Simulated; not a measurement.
# 1T-MgBr2 monolayer in a perpendicular field, part 2 of 2

What dipole does a perpendicular field induce in the 1T-MgBr2 monolayer, and does the gap follow? A positive field points along +c.

Plane-wave DFT, PBE-D3(BJ), built-in PAW (set soft_1); PAW set soft_1.

So far, gap on the k-mesh (eV): step 2 (relaxation) 4.85.

## 3. Single point, field 0

A sawtooth potential applies the field, turning back in the middle of the vacuum. With the dipole correction the typed value is the field outside the slab. The induced dipole is small, so the SCF threshold is tight.

The cell differs from the one that the last finished run ended in (c 35.976 → 21.033 Å).

Contents of input.yaml:

```yaml
crystal:
  lattice:
    - [3.8236448235, 0.0, 0.0]
    - [-1.9118224118, 3.3113735522, 0.0]
    - [0.0, 0.0, 21.0331621572]
  atoms:
    - { symbol: Br, position: [0.6666666667, 0.3333333333, 0.4278957169] }
    - { symbol: Mg, position: [0.0, 0.0, 0.5] }
    - { symbol: Br, position: [0.3333333333, 0.6666666667, 0.5721042831] }
kpoints:
  mp_grid: { grid: [12, 12, 1] }
  band_path:
    path: [[0, 0, 0], [0.5, 0, 0], [0.33333333, 0.33333333, 0], [0, 0, 0]]
    npoints: 16
hamiltonian:
  xc: pbe
  dispersion: d3bj
  pseudopotentials: { kind: paw, paw: { folder: soft_1 } }
scf:
  occupations: { method: fermi_dirac, width: 0.02585 }
  convergence: { dr2_threshold: 1.0e-10 }
efield:
  axis: 3
  dipole_correction: true
  ramp_position: 0.97
  ramp_width: 0.06
  amplitude: 0
output:
  dos: { projected: true, e_range: [-6, 5] }
  write_potential: true
  write_density: true
  volumetric_format: npy
  elf: true
```

On the command line:

```
dft run input.yaml --threads 2 --pin off --max-ram 3072MiB --backend cpu --events-out ev --progress --plain --runs-dir out
```

Numbers of over 12 decimals in the logs are rounded to 6 here.

Output:

```text
[...]
Crystal: 3 atoms, lattice volume = 266.312 Å³
Basis set: ecut = 420 eV, 5195 PW (Γ)
Bands: 16, of which v1, the nominal top of the filled ones, is band 12 counted from 1 (11 counted from 0)
Symmetry: 6 space group operations
k-points: 19 of 144 (time reversal used)
[...]
SCF iter   1: F=—  HF=-7495.501042 eV  |F-HF|=—  |Δ(HF+E_count)|=         —  Δρ=1.29e-2  dr2=7.93e-1  ethr=3.10e-3  p=0.000 e·Å  D=3.11e-15 V/Å  ΔV_dip=-0.00 eV  dr2_dipole=2.05e-8  V_vac-E_F(+/−)=5.30/5.30 eV  ⟨swp⟩=10.1  Hψ=2125  notcnv=0
efield: sawtooth ramp at fractional position 0.9700 (set: `efield.ramp_position`, or a place that a band, a saddle search or an elastic batch's reference lends), width 0.0600; the density the first Hamiltonian is built on has a dipole p = 0.000 e·Å; the dipole correction subtracts the counter field D = 3.11e-15 V/Å, which shifts the + side's vacuum level by -0.00 eV against the − side's; the planar-averaged density in the ramp window peaks in size at 3.5e-6 e/Å³
[...]
SCF iter   2: F=—  HF=-7495.289831 eV  |F-HF|=—  |Δ(HF+E_count)|=   2.11e-1  Δρ=5.45e-3  dr2=8.21e-2  ethr=3.10e-3  p=0.000 e·Å  D=8.34e-5 V/Å  ΔV_dip=-0.00 eV  dr2_dipole=1.02e-7  V_vac-E_F(+/−)=5.09/5.09 eV  ⟨swp⟩=2.4  Hψ=636  notcnv=0
[...]
SCF iter  10: F=-7495.290921 eV  HF=-7495.290921 eV  |F-HF|=1.82e-12  |Δ(HF+E_count)|=  2.64e-10  Δρ=1.38e-7  dr2=2.58e-11  ethr=1.00e-12  p=-0.000 e·Å  D=-2.15e-7 V/Å  ΔV_dip=0.00 eV  dr2_dipole=2.01e-13  V_vac-E_F(+/−)=4.89/4.89 eV  ⟨swp⟩=2.7  Hψ=1190  notcnv=0
SCF 1 converged in 10 iterations: F = -7495.290921 eV  dr2 = 2.58e-11
[...]
NSCF: frozen V_eff on 49 k-points
efield: sawtooth ramp at fractional position 0.9700 (kept from the solve that this one continues, or follows in the run), width 0.0600; the density the first Hamiltonian is built on has a dipole p = -0.000 e·Å; the dipole correction subtracts the counter field D = -2.15e-7 V/Å, which shifts the + side's vacuum level by +0.00 eV against the − side's; the planar-averaged density in the ramp window peaks in size at 3.5e-6 e/Å³
WARN: The output density's exchange-correlation potential varies sharply where the density is thin. Do not read a vacuum level from v_tot or v_xc, or from such a field of the output density. On a cell that repeats whose density bears no net charge and no dipole along the vacuum's axis use v_es (v_loc + v_h of the components); under efield.dipole_correction with no amplitude use v_es + v_field, which holds any externa [...]
SCF converged after 10 iterations
Free energy (F): -7495.290921 eV
[...]
Internal energy: -7495.290921 eV  (E = F + TS)
E sigma→0 (E₀):  -7495.290921 eV
Fermi energy:    -1.923592 eV
Dipole field:    D = 0.000000 V/Å  (p = 0.000000 e·Å, saw-weighted, corrected)
Work function:   Φ+ = 4.8861 eV   Φ− = 4.8861 eV
Levels:          The Fermi level and band energies are counted from a zero that moves with the ramp; work functions are not
[...]
--- Band table (eV; the first three rows and the last of 19) ---
  k-point 0: bands = [... 8 lower, -4.6815, -4.6815, -4.3677, -4.3677, 0.4798, 1.6963, 2.6827, 2.7540]
  k-point 1: bands = [... 8 lower, -4.7543, -4.7505, -4.5872, -4.3893, 0.7521, 1.9767, 2.7617, 2.8325]
  k-point 2: bands = [... 8 lower, -5.0951, -4.9175, -4.7594, -4.4610, 1.3384, 2.4543, 2.9355, 3.0963]
  k-point 18: bands = [... 8 lower, -6.7173, -6.1188, -5.0339, -5.0339, 2.0096, 3.7233, 3.7233, 5.2138]
```

Run time: 6.7 s. Hardware: 2 threads of Arm Neoverse V2, shared host; peak memory 0.44 GiB; 13 s of CPU time.

Numbers from this step:

* gap on the k-mesh: 4.848 eV
* dipole along the normal: 4.52e-7 e·Å
* gap along the path: 4.848 eV
* smallest direct gap along the path: 4.848 eV
* ionisation energy, upper face: 7.330 eV
* electron affinity, upper face: 2.483 eV
* gap, the smaller of path and mesh: 4.848 eV

Running mean over a fixed 2.8 Å (it still follows the layers) of the planar mean; the ramp of the sawtooth is left out. The electron's electrostatic potential energy less the Fermi level by z:

| z (Å) | electron's electrostatic potential energy less the Fermi level (eV) |
| --- | --- |
| 3 | 4.89 |
| 4 | 4.89 |
| 5 | 4.88 |
| 6 | 4.86 |
| 7 | 4.16 |
| 8 | 0.0656 |
| 9 | -3.52 |
| 10 | -6.15 |
| 11 | -6.14 |
| 12 | -3.67 |
| 13 | -0.0763 |
| 14 | 4.08 |
| 15 | 4.85 |
| 16 | 4.88 |
| 17 | 4.89 |
| 18 | 4.89 |

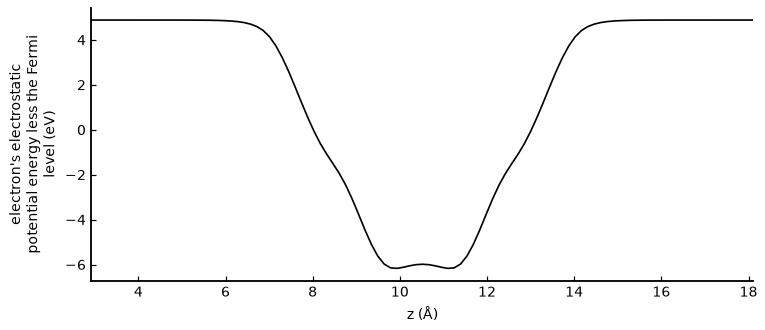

Electron's electrostatic potential energy less the Fermi level, plotted against z.

The density of states has structure finer than the step of the table below, so its rows give means over 0.5 eV, whole bins alone (the curve runs from -6 to 4.37 eV). Peaks (eV: height): -5.42: 5.24, -5.20: 10.9, -4.90: 4.58, -3.74: 5.89, -3.22: 8.08, -2.83: 16.3, 3.90: 5.16.

Density of states against energy, zero at the Fermi level of the run, which the smearing sets inside the gap; means over each step:

| energy (eV) | density of states (states/eV a cell) |
| --- | --- |
| -5.5 | 2.90 |
| -5.0 | 3.30 |
| -4.5 | 1.38 |
| -4.0 | 3.07 |
| -3.5 | 3.79 |
| -3.0 | 7.86 |
| -2.5 | 1.33 |
| -2.0 | 0 |
| -1.5 | 0 |
| -1.0 | 0 |
| -0.5 | 0 |
| 0.0 | 0 |
| 0.5 | 0 |
| 1.0 | 0 |
| 1.5 | 0 |
| 2.0 | 0 |
| 2.5 | 0.112 |
| 3.0 | 0.600 |
| 3.5 | 1.97 |
| 4.0 | 1.49 |

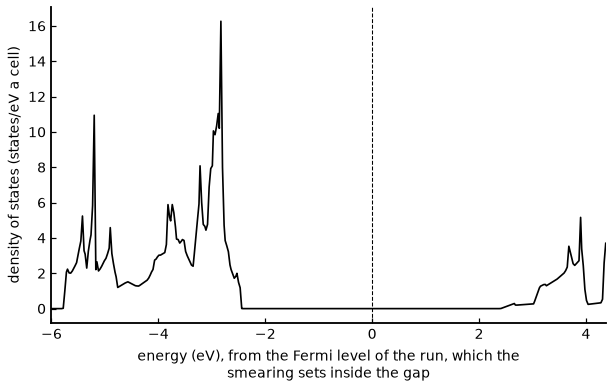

Density of states, plotted against energy.

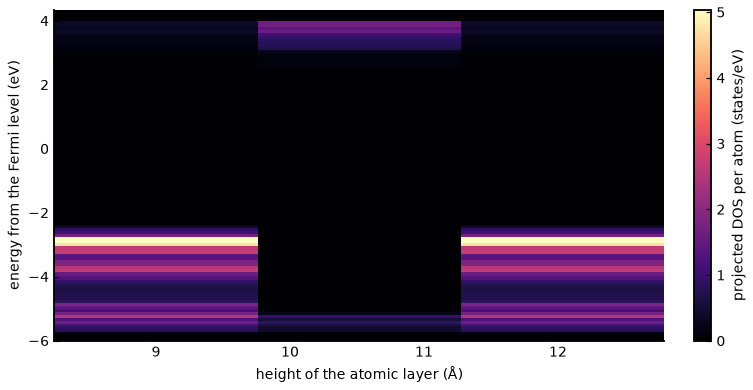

Projected DOS per atom over height of the atomic layer and energy from the Fermi level. Layers: Br Mg Br from below.

Electronic bands along the path, in eV, zero at the Fermi level of the run, which the smearing sets inside the gap:

```csv
point,band 9,band 10,band 11,band 12,band 13,band 14,band 15,band 16
Γ,-2.76,-2.76,-2.44,-2.44,2.40,3.62,4.61,4.68
M,-3.66,-3.53,-3.06,-2.87,3.02,4.35,4.86,6.14
K,-4.79,-4.20,-3.11,-3.11,3.93,5.65,5.65,7.14
Γ,-2.76,-2.76,-2.44,-2.44,2.40,3.62,4.61,4.68
```

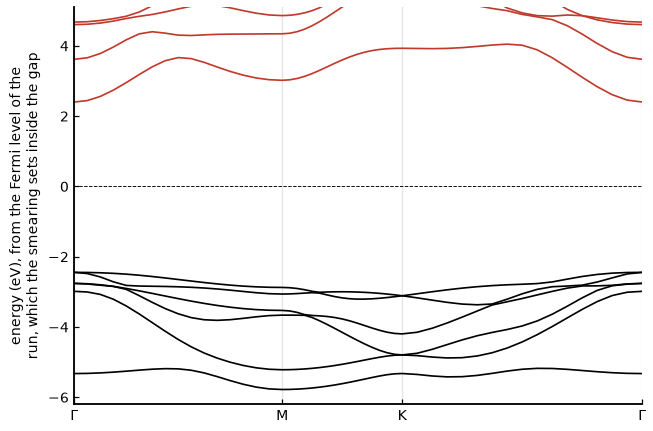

Electronic bands along the path; lines of filled and empty bands in two colours.

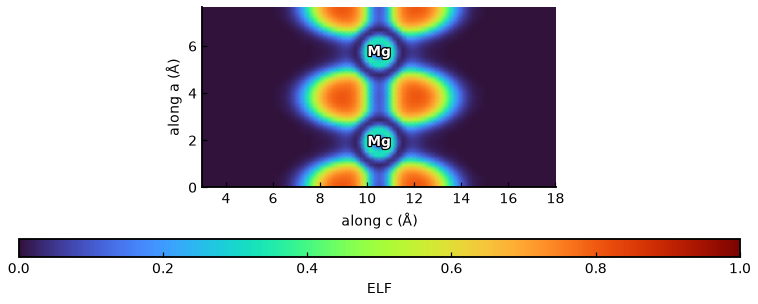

ELF in the ca plane at fractional y = 0.000, with atoms of Mg within 0.2 Å of it. It is the smooth field of the valence electrons, not physical close to the nuclei. The map starts off the cell's origin, so that atoms lie inside it. The far vacuum is left out of the map.

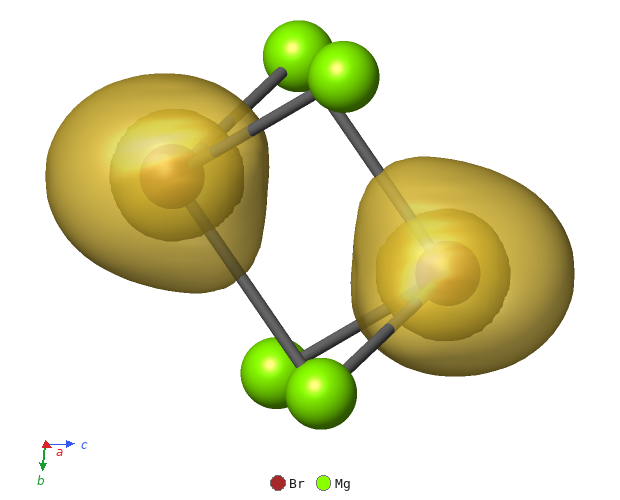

Surface of ELF = 0.83.

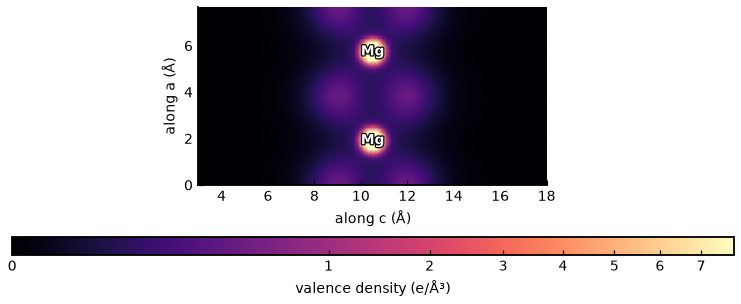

Valence density in the ca plane at fractional y = 0.000, with atoms of Mg within 0.2 Å of it. It is the smooth field of the valence electrons, not physical close to the nuclei. The map starts off the cell's origin, so that atoms lie inside it. The colour scale is stretched toward low values. The far vacuum is left out of the map.

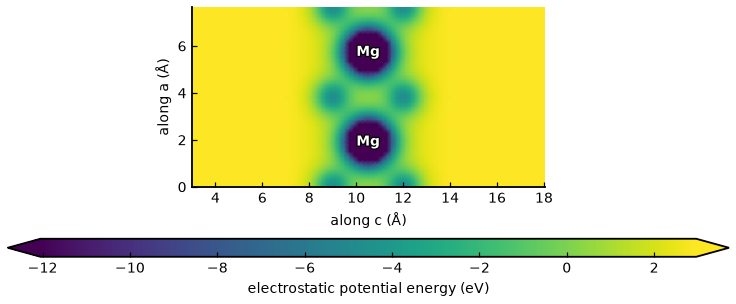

Electrostatic potential energy in the ca plane at fractional y = 0.000, with atoms of Mg within 0.2 Å of it. With pseudopotentials it is smooth inside the atoms' cores, unlike the true potential. The map starts off the cell's origin, so that atoms lie inside it. The far vacuum is left out of the map.

The gap is 4.85 eV, with the valence edge 7.33 eV and the conduction edge 2.48 eV under the upper vacuum level.

## 4. Atoms held, field 0.1 V/Å

input.yaml: that of step 3 with these lines changed.

```diff
@@ -24,7 +24,6 @@
   dipole_correction: true
-  ramp_position: 0.97
-  ramp_width: 0.06
-  amplitude: 0
+  ramp_position: 0.9477
+  ramp_width: 0.1046
+  amplitude: 0.1
 output:
-  dos: { projected: true, e_range: [-6, 5] }
   write_potential: true
@@ -32,2 +31 @@
   volumetric_format: npy
-  elf: true
```

Output:

```text
[...]
Crystal: 3 atoms, lattice volume = 266.312 Å³
Basis set: ecut = 420 eV, 5195 PW (Γ)
Bands: 16, of which v1, the nominal top of the filled ones, is band 12 counted from 1 (11 counted from 0)
Symmetry: 6 space group operations
k-points: 19 of 144 (time reversal used)
[...]
--- Band table (eV; the first three rows and the last of 19) ---
  k-point 0: bands = [... 8 lower, -4.6849, -4.6849, -4.3650, -4.3650, 0.4761, 1.6950, 2.4199, 2.9564]
  k-point 1: bands = [... 8 lower, -4.7560, -4.7535, -4.5846, -4.3870, 0.7478, 1.9726, 2.5137, 3.0256]
  k-point 2: bands = [... 8 lower, -5.0935, -4.9200, -4.7594, -4.4592, 1.3328, 2.4270, 2.7988, 3.2066]
  k-point 18: bands = [... 8 lower, -6.7033, -6.1184, -5.0514, -5.0163, 2.0089, 3.7117, 3.7316, 5.2003]
[key lines of the parts left out:]
SCF converged after 11 iterations
Free energy (F): -7495.292461 eV
Fermi energy:    -1.924245 eV
Dipole field:    D = 0.020930 V/Å  (p = 0.030804 e·Å, saw-weighted, corrected)
```

The job ended after 7.2 s (2 threads; peak memory 0.4 GiB).

The dipole is 0.0308 e·Å, and the gap 4.841 eV.

## 5. Atoms held, field -0.1 V/Å

input.yaml: that of step 4 with these lines changed.

```diff
@@ -26,3 +26,3 @@
   ramp_width: 0.1046
-  amplitude: 0.1
+  amplitude: -0.1
 output:
```

Output:

```text
[...]
Crystal: 3 atoms, lattice volume = 266.312 Å³
Basis set: ecut = 420 eV, 5195 PW (Γ)
Bands: 16, of which v1, the nominal top of the filled ones, is band 12 counted from 1 (11 counted from 0)
Symmetry: 6 space group operations
k-points: 19 of 144 (time reversal used)
[...]
--- Band table (eV; the first three rows and the last of 19) ---
  k-point 0: bands = [... 8 lower, -4.6849, -4.6849, -4.3650, -4.3650, 0.4761, 1.6950, 2.4199, 2.9564]
  k-point 1: bands = [... 8 lower, -4.7560, -4.7535, -4.5846, -4.3870, 0.7478, 1.9726, 2.5137, 3.0256]
  k-point 2: bands = [... 8 lower, -5.0935, -4.9200, -4.7594, -4.4592, 1.3328, 2.4270, 2.7988, 3.2066]
  k-point 18: bands = [... 8 lower, -6.7033, -6.1184, -5.0514, -5.0163, 2.0089, 3.7117, 3.7316, 5.2003]
[key lines of the parts left out:]
SCF converged after 11 iterations
Free energy (F): -7495.292461 eV
Fermi energy:    -1.924245 eV
Dipole field:    D = -0.020930 V/Å  (p = -0.030804 e·Å, saw-weighted, corrected)
```

Run time: 6.8 s. Hardware: 2 threads; peak memory 0.4 GiB.

The dipole is -0.0308 e·Å, and the gap 4.841 eV.

## 6. Response, atoms held

This step: plane-wave DFT, PBE-D3(BJ), built-in PAW (set soft_1); response to a field along the normal, atoms held; PAW set soft_1.

The dipoles give the slope, and the difference of two potentials shows where the field is screened.

Numbers from this step:

```yaml
equivalent_conductor_thickness_p_eps_0ae: 4.402 Å
distance_between_the_outer_atoms: 3.033 Å
```

Table of dipole of the cell by applied field:

| applied field (V/Å) | dipole of the cell (e·Å) |
| --- | --- |
| -0.1000 | -0.0308 |
| 0.0000 | 4.5e-7 |
| 0.1000 | 0.0308 |

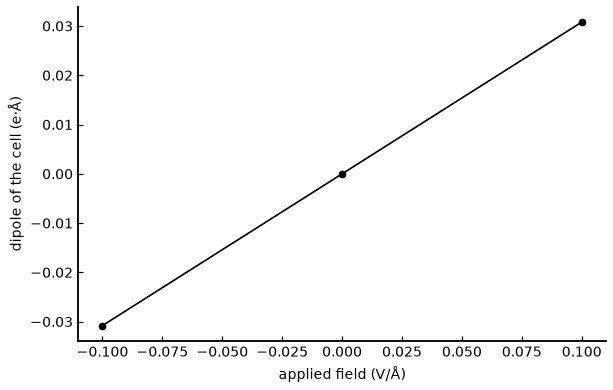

Dipole of the cell against applied field.

Local field over the applied field, running mean. From the potentials at -0.1 and 0.1 V/Å; running mean over 2.5 Å. The local field over applied field by z:

| z (Å) | local field over applied field |
| --- | --- |
| 5 | 0.998 |
| 6 | 0.977 |
| 7 | 0.836 |
| 8 | 0.517 |
| 9 | 0.254 |
| 10 | 0.232 |
| 11 | 0.233 |
| 12 | 0.250 |
| 13 | 0.505 |
| 14 | 0.827 |
| 15 | 0.975 |
| 16 | 0.998 |

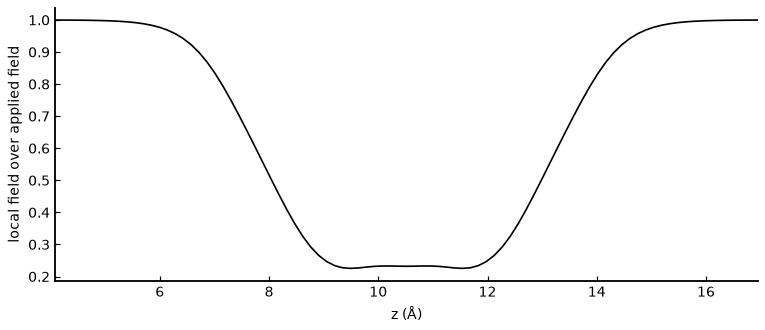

Local field over applied field, plotted against z.

Electrons, planar mean, per unit field. The induced electron density by z:

| z (Å) | induced electron density (e/Å³ per V/Å) |
| --- | --- |
| 5 | 8.1e-6 |
| 6 | 9.9e-5 |
| 7 | 9.0e-4 |
| 8 | 0.00362 |
| 9 | 6.4e-4 |
| 10 | -0.00226 |
| 11 | 0.00221 |
| 12 | -6.0e-4 |
| 13 | -0.00367 |
| 14 | -9.7e-4 |
| 15 | -1.1e-4 |
| 16 | -8.9e-6 |

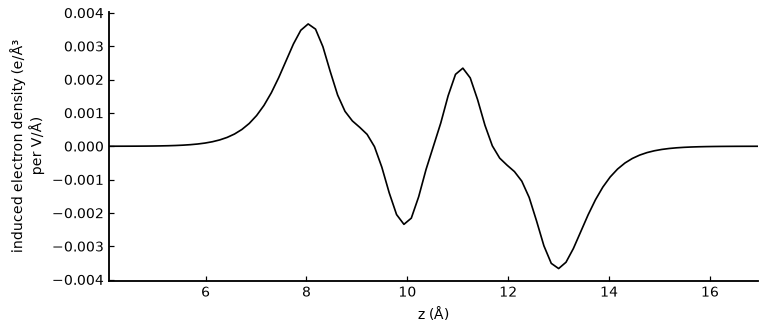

Induced electron density, plotted against z.

The smaller of the gaps on the path and on the k-mesh, counted as 0 under 0.03 eV; in a wide-gap layer a fall can come from a state in the tilted vacuum. The gap stays at 4.84 eV for applied field from -0.1 to 0.1 V/Å.

By hand: between -0.1 and 0.1 V/Å the dipole changes by 0.06161 e·Å, a slope of 0.3080 e·Å²/V. A perfect conductor of thickness t has p = ε₀AEt, so t = 180.95 × 0.3080 / 12.662 = 4.40 Å (e/ε₀ = 180.95 V·Å, A in Å²).

The induced dipole is that of a conductor 4.40 Å thick.

## 7. Summary of results

| Property | Result |
| --- | --- |
| gap without field | 4.85 eV |
| ionisation energy, upper face | 7.33 eV |
| electron affinity, upper face | 2.48 eV |
| equivalent conductor thickness, atoms held | 4.40 Å |

The induced dipole equals that of a perfect conductor 4.40 Å thick, while the outer atoms lie 3.03 Å apart; an out-of-plane ε follows only once a thickness t is chosen, by 1 − 1/ε = 4.40 Å / t. The gap stays within 0.01 eV of 4.85 eV over the fields run, up to 0.1 V/Å in size. Semilocal functionals give gaps that are too small, and excitons are not included. Spin-orbit coupling is left out.

[Logs are printed without paths, hosts, clocks, repeated set-up lines and the standing remarks that a program may print on its own settings, such as how far it seeks lower states.]

[Hosts, paths, dates, database ids (printed as entryN), source tags and the programs' standing remarks are cut or masked in the printed files.]

[Maps of the electrostatic potential energy from the program leave out the sawtooth potential of an applied field or a dipole correction, so their vacuum need not be flat; planar profiles and work functions include it.]
